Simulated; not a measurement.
## One crystal, many levels of theory: BO (GaSe-type monolayer)

Aim: the gap of BO (GaSe-type monolayer) at several levels of theory on one structure, with the time that each takes.

Main program and level: unnamed code; density functionals, hybrids and G0W0, plane waves, PAW.

## Step 1: Starting point

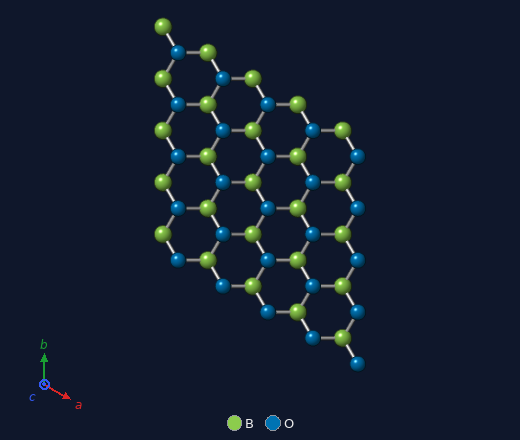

The starting structure, seen from above (boron green, oxygen blue). 5×5×1 cells are drawn.

The cell holds 4 atoms: 2 B and 2 O. Its edges and angles: a = 2.442 Å, b = 2.442 Å, c = 29.000 Å, α = 90.0°, β = 90.0°, γ = 120.0°. Vacuum lies along c.

The structure was relaxed with PBE. The runs that relaxed it are not among those shown. The Coulomb interaction is cut off across the vacuum.

The logs state that the PAW files were generated under PBE.

## Step 2: PBE on the 9×9×1 mesh

Levels along a band path and on the mesh show where this functional puts the band edges.

This step: DFT, PBE, plane waves, PAW; PAW set soft_1.

The input, input.yaml:

```yaml
crystal:
  lattice:
    - [2.442226206, 0.0, 0.0]
    - [-1.221113103, 2.1150299362, 0.0]
    - [0.0, 0.0, 29.0]
  atoms:
    - { symbol: B, position: [0.3333333333, 0.6666666667, 0.5305535553] }
    - { symbol: B, position: [0.3333333333, 0.6666666667, 0.4694464447] }
    - { symbol: O, position: [0.6666666667, 0.3333333333, 0.5503965249] }
    - { symbol: O, position: [0.6666666667, 0.3333333333, 0.4496034751] }
  periodic: [true, true, false]
kpoints:
  mp_grid: { grid: [9, 9, 1] }
  band_path:
    path:
      - [0, 0, 0]
      - [0.5, 0, 0]
      - [0.3333333333333, 0.3333333333333, 0]
      - [0, 0, 0]
    npoints: 10
hamiltonian:
  xc: pbe
  pseudopotentials: { kind: paw, paw: { folder: soft_1 } }
scf:
  occupations: { method: fermi_dirac, width: 0.02 }
  n_extra_bands: 5
output:
  eigenvalues: true
  forces: true
  stress: true
  write_density: true
  write_potential: true
  elf: true
  volumetric_format: npy
```

Run with:

```bash
> dft run input.yaml --threads 4 --pin off --max-ram 17510MiB --backend cpu --events-out ev --progress --plain --runs-dir out
```

Numbers of over 12 decimals in the logs are rounded to 6 here.

The log of the run:

```text
scf.n_extra_bands = 5 over 9 filled bands (N_el = 18.0): the run solves 14 bands
Engine: dft, aarch64-unknown-linux-gnu
Pseudopotentials: kind: paw
Pseudopotential: B, paw, valence charge 3, recommended cutoff 420 eV (normal), soft_1/B.paw
Pseudopotential: O, paw, valence charge 6, recommended cutoff 420 eV (normal), soft_1/O.paw
Functional definition: PBE
  parameter kappa = 0.804
  parameter beta = 0.066725
  exchange = pbe_x(kappa = kappa, mu = beta*pi^2/3)
  correlation = pbe_c(beta = beta)
Crystal: 4 atoms, lattice volume = 149.796 Å³
Basis set: ecut = 420 eV, 2839 PW (Γ), exchange–correlation on 36×36×400 points (8 copies of the dense FFT grid, shifted against one another)
Bands: 14, of which v1, the nominal top of the filled ones, is band 9 counted from 1 (8 counted from 0)
Symmetry: 12 space group operations
Space group: P-6m2 (ITA 187), of the structure as read, at distance tolerance 5.3e-5 Å
k-points: 12 of 81 (time reversal used)
Non-local potential: B, projectors of the file, l = 0: 2, l = 1: 2, l = 2: 1
Non-local potential: O, projectors of the file, l = 0: 2, l = 1: 2, l = 2: 1
PAW form: soft (Blöchl's): semilocal exchange-correlation on the pseudo side does not see the compensation charge
PAW one-centre angular grid: B, 110 points (default); XC on 64 Gauss nodes
PAW one-centre angular grid: O, 110 points (default); XC on 64 Gauss nodes
Initial density: superposition of atomic densities (neutral atoms: chi_scale 0, normalization atom)
Initial wavefunctions: pseudopotential atomic-orbital guess
Functional: x = pbe(κ = 0.804, μ = 0.219515), c = pbe(β = 0.066725)
SCF iter   1: F=—  HF=-1449.938020 eV  |F-HF|=—  |Δ(HF+E_count)|=         —  Δρ=6.28e-2  dr2=4.20e0  ethr=3.10e-3  ⟨swp⟩=11.0  Hψ=1573  notcnv=0
preconditioner: auto → none  [insulator: Δε(μ)=5.422 eV  Ē_g=19.237 eV  σ=0.020 eV  W_gap=1.00  n_scr=16 (ndim 8)  ℏωp=12.9 eV  f_vac=0.774  D(μ)=0.00/eV (n_scr^D=0)  ε∞_Penn≈1.4]
SCF iter   2: F=—  HF=-1448.856135 eV  |F-HF|=—  |Δ(HF+E_count)|=    1.08e0  Δρ=2.81e-2  dr2=7.03e-1  ethr=3.10e-3  ⟨swp⟩=4.3  Hψ=574  notcnv=0  defer=12
SCF iter   3: F=—  HF=-1448.733389 eV  |F-HF|=—  |Δ(HF+E_count)|=   1.23e-1  Δρ=1.15e-2  dr2=1.67e-1  ethr=3.10e-3  ⟨swp⟩=3.3  Hψ=439  notcnv=0  defer=12
SCF iter   4: F=—  HF=-1448.704773 eV  |F-HF|=—  |Δ(HF+E_count)|=   2.86e-2  Δρ=3.92e-3  dr2=1.35e-2  ethr=9.29e-4  ⟨swp⟩=3.5  Hψ=436  notcnv=0  defer=12
SCF iter   5: F=—  HF=-1448.705392 eV  |F-HF|=—  |Δ(HF+E_count)|=   6.19e-4  Δρ=9.34e-4  dr2=4.40e-4  ethr=7.48e-5  ⟨swp⟩=4.0  Hψ=396  notcnv=0  defer=12
SCF iter   6: F=—  HF=-1448.705574 eV  |F-HF|=—  |Δ(HF+E_count)|=   1.82e-4  Δρ=2.06e-4  dr2=4.48e-5  ethr=2.45e-6  ⟨swp⟩=3.0  Hψ=352  notcnv=0  defer=12
SCF iter   7: F=—  HF=-1448.705491 eV  |F-HF|=—  |Δ(HF+E_count)|=   8.31e-5  Δρ=2.16e-5  dr2=3.77e-7  ethr=2.49e-7  ⟨swp⟩=3.3  Hψ=342  notcnv=0  defer=12
SCF iter   8: F=-1448.705491 eV  HF=-1448.705491 eV  |F-HF|=1.88e-9  |Δ(HF+E_count)|=   2.96e-8  Δρ=2.81e-6  dr2=7.10e-9  ethr=5.56e-10  ⟨swp⟩=26.5  Hψ=2205  notcnv=0
SCF 1 converged in 8 iterations: F = -1448.705491 eV  dr2 = 7.10e-9
[...]
NSCF: frozen V_eff on 31 k-points
WARN: The output density's exchange-correlation potential varies sharply where the density is thin. Do not read a vacuum level from v_tot or v_xc, or from such a field of the output density. On a cell that repeats whose density bears no net charge and no dipole along the vacuum's axis use v_es (v_loc + v_h of the components); under efield.dipole_correction with no amplitude use v_es + v_field, which holds any externa [...]
SCF converged after 8 iterations
Free energy (F): -1448.705491 eV
Harris-Foulkes:  -1448.705491 eV  (|F-HF|=1.88e-9)
Internal energy: -1448.705491 eV  (E = F + TS)
E sigma→0 (E₀):  -1448.705491 eV
Fermi energy:    -4.215382 eV
--- Per-component energies (eV) ---
  E_band       = -283.839054
  E_kinetic    = 439.664732
  E_local      = -32944.324183  (includes V_loc(G=0)·N_el)
  E_nonlocal   = 121.114973
  E_hartree    = 16226.230582
  E_xc         = -208.403535
  E_vxc        = -259.519261  (∫ρ·V_xc dr)
  E_paw        = -482.768860  (= ΣΔE_a)
  E_vpaw       = -93.234041  (= ΣTr[D̂ρ^β])
  E_aug_tail   = 0.001592  (compensation charges beyond the density's cutoff)
  E_ewald      = 15399.779208
  E_smearing   = -0.000000  (= −TS)
  E_closure    = -0.000000  (closes the sum)
  Σ components = -1448.705491   (vs F -1448.705491, Δ=0.00e0)
--- Forces (eV/Å), atoms counted from 1 ---
  atom   1  B     -0.00000000     0.00000000    -0.00204803
  atom   2  B     -0.00000000     0.00000000     0.00204803
  atom   3  O      0.00000000    -0.00000000     0.00290919
  atom   4  O      0.00000000    -0.00000000    -0.00290919
  max |Σ_I F_I| component: 5.09e-16 eV/Å
--- 2D stress c σ (N/m, compression-positive) ---
        0.043519       0.000000       0.000000
        0.000000       0.043519       0.000000
        0.000000       0.000000       0.000000
  P = ½ c Tr σ = 0.0435 N/m
--- Band table (eV; the first three rows and the last of 12) ---
  k-point 0: bands = [... 5 lower, -10.1899, -10.0065, -10.0065, -6.9368, -0.5248 (-0.5269°), -0.3581 (-0.3637°), 0.5343, 0.6139, ... 1 higher]
  k-point 1: bands = [... 5 lower, -10.9278, -10.5189, -10.3021, -6.7693, -0.1211 (-0.1231°), -0.0213 (-0.0247°), 0.9509, 0.9596, ... 1 higher]
  k-point 2: bands = [... 5 lower, -11.2570, -11.1847, -10.9754, -6.6631, -0.0061 (-0.0061°), 1.0134 (1.0123°), 1.3501 (1.3434°), 2.1128, ... 1 higher]
  k-point 11: bands = [... 5 lower, -15.4716, -11.1066, -9.8855, -8.1967, -1.6532, 2.9353, 5.0991, 5.8530, ... 1 higher]
  ° read free of the cell's end (the report's vacuum.weakly_bound_levels)
```

The job ended after 2 s (4 threads of Arm Neoverse V2, shared host; peak memory 0.35 GiB).

This step gave:

```
filled bands                    : 9
gap                             : 4.789 eV
valence top at                  : k = (0.111, 0.111, 0.000)
conduction bottom at            : M
least direct gap                : 5.934 eV
cell height                     : 29.00 Å
thickness between outer atoms   : 2.923 Å
ionisation potential (top face) : 6.649 eV
electron affinity (top face)    : 1.860 eV
```

Over mesh and path the gap is 4.789 eV, from k = (0.111, 0.111, 0.000) to k = (0.500, 0.000, 0.000). The least direct gap found is 5.934 eV, at k = (0.350, 0.000, 0.000). On the 9×9×1 mesh alone the same run gives 4.859 eV, so that mesh misses an edge of PBE: 4.859 − 4.789 = +0.070 eV. The program's warnings for this run: xc potential rough in thin density.

## Step 3: r2SCAN on the 12×12×1 mesh

r2SCAN is a meta-GGA: it depends on the kinetic-energy density as well as on the density and its gradient.

This step: DFT, r2SCAN, plane waves, PAW; PAW set soft_1.

The input, input.yaml:

```yaml
crystal:
  lattice:
    - [2.442226206, 0.0, 0.0]
    - [-1.221113103, 2.1150299362, 0.0]
    - [0.0, 0.0, 29.0]
  atoms:
    - { symbol: B, position: [0.3333333333, 0.6666666667, 0.5305535553] }
    - { symbol: B, position: [0.3333333333, 0.6666666667, 0.4694464447] }
    - { symbol: O, position: [0.6666666667, 0.3333333333, 0.5503965249] }
    - { symbol: O, position: [0.6666666667, 0.3333333333, 0.4496034751] }
  periodic: [true, true, false]
kpoints:
  mp_grid: { grid: [12, 12, 1] }
  band_path:
    path:
      - [0.0, 0.0, 0.0]
      - [0.5, 0.0, 0.0]
      - [0.3333333333, 0.3333333333, 0.0]
      - [0.1111111111, 0.1111111111, 0.0]
      - [0.35, 0.0, 0.0]
    npoints: 1
hamiltonian:
  xc: r2scan
  pseudopotentials: { kind: paw, paw: { folder: soft_1 } }
scf:
  occupations: { method: fixed }
  n_extra_bands: 5
output:
  eigenvalues: true
  forces: true
  stress: true
```

The log of the run:

```text
[...]
Crystal: 4 atoms, lattice volume = 149.796 Å³
Basis set: ecut = 500 eV, 3891 PW (Γ), exchange–correlation on 72×72×864 points (64 copies of the dense FFT grid, shifted against one another)
Bands: 14, of which v1, the nominal top of the filled ones, is band 9 counted from 1 (8 counted from 0)
Symmetry: 12 space group operations
[...]
k-points: 19 of 144 (time reversal used)
[...]
SCF iter   1: F=—  HF=-1452.976642 eV  |F-HF|=—  |Δ(HF+E_count)|=         —  Δρ=6.24e-2  dr2=4.18e0  dr2_τ=6.51e-1  ethr=3.10e-3  ⟨swp⟩=6.8  Hψ=1872  notcnv=0  defer=54
[...]
SCF iter   8: F=-1452.501254 eV  HF=-1452.501254 eV  |F-HF|=9.29e-9  |Δ(HF+E_count)|=   6.39e-8  Δρ=3.25e-6  dr2=2.04e-8  dr2_τ=8.72e-10  ethr=5.56e-10  ⟨swp⟩=19.7  Hψ=2708  notcnv=0
SCF 1 converged in 8 iterations: F = -1452.501254 eV  dr2 = 2.04e-8
[...]
NSCF: frozen V_eff on 5 k-points
SCF converged after 8 iterations
Free energy (F): -1452.501254 eV
[...]
Internal energy: -1452.501254 eV  (E = F + TS)
E sigma→0 (E₀):  -1452.501254 eV
Fermi energy:    -6.952517 eV
[...]
--- Forces (eV/Å), atoms counted from 1 ---
  atom   1  B     -0.00000000    -0.00000000     0.19392803
  atom   2  B     -0.00000000     0.00000000    -0.19392803
  atom   3  O      0.00000000    -0.00000000    -0.30970387
  atom   4  O     -0.00000000    -0.00000000     0.30970387
  max |Σ_I F_I| component: 5.15e-16 eV/Å
--- 2D stress c σ (N/m, compression-positive) ---
       -2.665525      -0.000000       0.000000
       -0.000000      -2.665525      -0.000000
        0.000000       0.000000       0.000000
  P = ½ c Tr σ = -2.6655 N/m
--- Band table (eV; the first three rows and the last of 19) ---
  k-point 0: bands = [... 5 lower, -10.5887, -10.3992, -10.3992, -7.2131, -0.1182 (-0.1357°), -0.0052 (-0.0471°), 0.6995, 0.7988, ... 1 higher]
  k-point 1: bands = [... 5 lower, -10.9701, -10.7835, -10.5740, -7.1054, 0.1143 (0.0969°), 0.2043 (0.1699°), 0.9361, 1.0034, ... 1 higher]
  k-point 2: bands = [... 5 lower, -11.9022, -11.2774, -11.0213, -6.9643, 0.7107 (0.7040°), 0.7938 (0.7789°), 1.3370, 1.6230, ... 1 higher]
  k-point 18: bands = [... 5 lower, -15.9675, -11.6252, -10.3829, -8.6070, -1.3907, 3.3853, 5.8373, 6.4796, ... 1 higher]
  ° read free of the cell's end (the report's vacuum.weakly_bound_levels)
```

Wall time 3.6 s (4 threads); peak memory 0.59 GiB; 13 s of CPU time.

Numbers from this step:

| Property | Result |
| --- | --- |
| gap | 5.330 eV |
| valence top at | k = (0.111, 0.111, 0.000) |
| conduction bottom at | M |
| least direct gap | 6.586 eV |
| cell height | 29.00 Å |
| thickness between outer atoms | 2.923 Å |
| ionisation potential (top face) | 6.942 eV |
| electron affinity (top face) | 1.612 eV |

Over mesh and listed points the gap is 5.330 eV, from k = (0.111, 0.111, 0.000) to k = (0.500, 0.000, 0.000). The least direct gap found is 6.586 eV, at k = (0.350, 0.000, 0.000). On the 12×12×1 mesh alone the same run gives 5.340 eV, so that mesh misses an edge of r2SCAN: 5.340 − 5.330 = +0.010 eV. r2SCAN against PBE: 5.330 − 4.789 = +0.541 eV. The runs also differ in mesh (9×9×1 and 12×12×1) and plane-wave cutoff (420 eV and 500 eV), so how much of this comes from the functional alone is not known.

## Step 4: HSE06 on the 6×6×1 mesh

HSE06 mixes in a quarter of exact exchange at short range.

This step: DFT, HSE06, plane waves, PAW; PAW set soft_1.

input.yaml, as its differences from that of step 3:

```diff
@@ -12,3 +12,3 @@
 kpoints:
-  mp_grid: { grid: [12, 12, 1] }
+  mp_grid: { grid: [6, 6, 1] }
   band_path:
@@ -22,3 +22,3 @@
 hamiltonian:
-  xc: r2scan
+  xc: hse06
   pseudopotentials: { kind: paw, paw: { folder: soft_1 } }
@@ -27,5 +27,8 @@
   n_extra_bands: 5
+  convergence: { dr2_threshold: 1.0e-10 }
 output:
   eigenvalues: true
-  forces: true
-  stress: true
+  write_density: true
+  write_potential: true
+  elf: true
+  volumetric_format: npy
```

The log of the run:

```text
[...]
davidson cushion auto → on  (no smearing: the cushion is to keep the highest requested band from converging to the state above it; pin scf.eigensolver.cushion to override)
Crystal: 4 atoms, lattice volume = 149.796 Å³
Basis set: ecut = 420 eV, 2839 PW (Γ)
Bands: 14, of which v1, the nominal top of the filled ones, is band 9 counted from 1 (8 counted from 0)
Symmetry: 12 space group operations
[...]
k-points: 7 of 36 (time reversal used)
[...]
k-point 0: bands = [... 5 lower, -11.4051, -11.2117, -11.2117, -7.9756, -0.3359, -0.2164, 0.5937, 0.6632, ... 1 higher]
  k-point 1: bands = [... 5 lower, -12.9390, -12.1235, -11.8639, -7.7183, 0.5527, 0.5700, 1.4118, 1.5162, ... 1 higher]
  k-point 2: bands = [... 5 lower, -13.3166, -12.9675, -12.1481, -8.1742, -0.5826, 2.5357, 3.3724, 3.5310, ... 1 higher]
  k-point 6: bands = [... 5 lower, -17.0646, -12.6755, -11.3850, -9.2715, -1.2050, 3.8262, 6.1263, 6.6965, ... 1 higher]
  the weakly bound empty levels are not read free of the cell's end (exact_exchange)
[key lines of the parts left out:]
Free energy (F): -1448.705096 eV
Fermi energy:    -7.718333 eV
```

Wall time 18 s (4 threads); peak memory 1.2 GiB; 63 s of CPU time.

Numbers from this step:

- gap: 6.293 eV
- valence top at: k = (0.111, 0.111, 0.000)
- conduction bottom at: M
- least direct gap: 7.568 eV
- ionisation potential (top face): 7.694 eV
- electron affinity (top face): 1.400 eV
- exact-exchange fraction: 0.25

Over mesh and listed points the gap is 6.293 eV, from k = (0.111, 0.111, 0.000) to k = (0.500, 0.000, 0.000). The least direct gap found is 7.568 eV, at k = (0.350, 0.000, 0.000). On the 6×6×1 mesh alone the same run gives 6.318 eV, so that mesh misses an edge of HSE06: 6.318 − 6.293 = +0.025 eV. HSE06 against PBE: 6.293 − 4.789 = +1.504 eV. The runs also differ in mesh (9×9×1 and 6×6×1), so how much of this comes from the functional alone is not known. The program's warnings for this run: xc potential rough in thin density.

## Step 5: PBE0 on the 6×6×1 mesh

PBE0 mixes in a quarter of exact exchange at all distances.

This step: DFT, PBE0, plane waves, PAW; PAW set soft_1.

input.yaml, as its differences from that of step 4:

```diff
@@ -22,3 +22,3 @@
 hamiltonian:
-  xc: hse06
+  xc: pbe0
   pseudopotentials: { kind: paw, paw: { folder: soft_1 } }
@@ -27,3 +27,2 @@
   n_extra_bands: 5
-  convergence: { dr2_threshold: 1.0e-10 }
 output:
```

The log of the run:

```text
[...]
Crystal: 4 atoms, lattice volume = 149.796 Å³
Basis set: ecut = 420 eV, 2839 PW (Γ)
Bands: 14, of which v1, the nominal top of the filled ones, is band 9 counted from 1 (8 counted from 0)
Symmetry: 12 space group operations
[...]
k-points: 7 of 36 (time reversal used)
[...]
k-point 0: bands = [... 5 lower, -11.8072, -11.6137, -11.6137, -8.3895, -0.1412, -0.0504, 0.6866, 0.7639, ... 1 higher]
  k-point 1: bands = [... 5 lower, -13.3564, -12.5279, -12.2679, -8.1279, 0.7686, 0.7716, 1.5451, 1.6069, ... 1 higher]
  k-point 2: bands = [... 5 lower, -13.7236, -13.3739, -12.5623, -8.5817, -0.2061, 2.8996, 3.5767, 3.7390, ... 1 higher]
  k-point 6: bands = [... 5 lower, -17.4851, -13.0901, -11.7941, -9.6801, -0.8353, 4.2171, 6.5217, 7.0830, ... 1 higher]
  the weakly bound empty levels are not read free of the cell's end (exact_exchange)
[key lines of the parts left out:]
Free energy (F): -1448.967616 eV
Fermi energy:    -8.127893 eV
```

It took 18 s on 4 threads; peak memory 1.2 GiB; 64 s of CPU time.

Numbers from this step:

- gap: 7.077 eV
- valence top at: k = (0.111, 0.111, 0.000)
- conduction bottom at: M
- least direct gap: 8.248 eV
- ionisation potential (top face): 8.102 eV
- electron affinity (top face): 1.025 eV
- exact-exchange fraction: 0.25

Over mesh and listed points the gap is 7.077 eV, from k = (0.111, 0.111, 0.000) to k = (0.500, 0.000, 0.000). The least direct gap found is 8.248 eV, at k = Γ. On the 6×6×1 mesh alone the same run gives 7.103 eV, so that mesh misses an edge of PBE0: 7.103 − 7.077 = +0.026 eV. PBE0 against HSE06: 7.077 − 6.293 = +0.784 eV, with the same mesh, files and cutoff, and both edges at the same k points. The program's warnings for this run: xc potential rough in thin density.

## Step 6: G0W0@PBE, 9×9×1 mesh, 290 empty bands, screening to 90 eV, PAW set soft_1 files

G0W0 replaces the xc potential by a self-energy built once from the orbitals of the start. Levels are corrected in the window of bands that the input names, at points of the mesh.

This step: G0W0 on PBE, plane waves, PAW; PAW set soft_1.

The input, input.yaml:

```yaml
crystal:
  lattice:
    - [2.442226206, 0.0, 0.0]
    - [-1.221113103, 2.1150299362, 0.0]
    - [0.0, 0.0, 29.0]
  atoms:
    - { symbol: B, position: [0.3333333333, 0.6666666667, 0.5305535553] }
    - { symbol: B, position: [0.3333333333, 0.6666666667, 0.4694464447] }
    - { symbol: O, position: [0.6666666667, 0.3333333333, 0.5503965249] }
    - { symbol: O, position: [0.6666666667, 0.3333333333, 0.4496034751] }
  periodic: [true, true, false]
kpoints:
  mp_grid: { grid: [9, 9, 1] }
hamiltonian:
  xc: pbe
  pseudopotentials: { kind: paw, paw: { folder: soft_1 } }
scf:
  occupations: { method: fixed }
  convergence: { dr2_threshold: 1.0e-10 }
gw:
  n_empty_bands: 290
  ecut_chi: 90.0
  qp_bands: [v2, c2]
  qp_kpoints: band_edges
  screening: { model: contour_deformation }
```

The log of the run:

```text
[...]
Crystal: 4 atoms, lattice volume = 149.796 Å³
Basis set: ecut = 420 eV, 2839 PW (Γ)
Bands: 13, of which v1, the nominal top of the filled ones, is band 9 counted from 1 (8 counted from 0)
Symmetry: 12 space group operations
[...]
k-points: 12 of 81 (time reversal used)
[...]
1    11     -0.0183    -1.5506    -1.1793    -3.2290  0.9372     0.4818     0.4808  root
[...]
11     8     -9.8852   -27.2754     4.9344   -20.7790  0.7896   -11.4775   -11.4472  root
    11     9     -8.1964   -18.9211     2.4867   -14.9006  0.8062    -9.7597    -9.7302  root
    11    10     -1.6529    -9.1492    -3.5975   -14.3201  0.8385    -0.0613    -0.0795  root
    11    11      2.9356    -9.4867    -4.9461   -16.4559  0.7772     4.8870     4.9588  root
[key lines of the parts left out:]
SCF converged after 10 iterations
Free energy (F): -1448.705429 eV
Fermi energy:    -6.648895 eV
```

Elapsed: 2.4 min, on 4 threads; peak memory 1.5 GiB; 9.1 min of CPU time.

Numbers from this step:

```
bands summed                                    : 299
plane waves in the screening matrix             : 255
G0W0 gap over the corrected points              : 7.761 eV
k of the valence top                            : 0.1111, 0.1111, 0
k of the conduction bottom                      : 0, 0.4444, 0
starting gap on the mesh                        : 4.859 eV
Z at the valence top                            : 0.8142
Z at the conduction bottom                      : 0.8374
least direct G0W0 gap over the corrected points : 8.292 eV
```

Over all 12 irreducible mesh points the G0W0 gap is 7.761 eV, from k = (0.111, 0.111, 0.000) to k = (0.000, 0.444, 0.000). The PBE gap of this run on the mesh is 4.859 eV. The two states that bound the G0W0 gap lie that far apart at the start, so the correction of the gap is 7.761 − 4.859 = +2.902 eV.

(Continued in part 2 of 2.)

[Paths, hosts, dates, memory and timing lines, banners, echoed tables and standing remarks are left out of the program output.]

[Logs are printed without paths, hosts, clocks, repeated set-up lines and the standing remarks that a program may print on its own settings, such as how far it seeks lower states.]

[Runs of the session that timed out or met a known fault of the program may be left out.]

[Cells called generated may have been cut or substituted from an entry of the Crystallography Open Database or the Materials Project.]

[Hosts, paths, dates, database ids (printed as entryN), source tags and the programs' standing remarks are cut or masked in the printed files.]
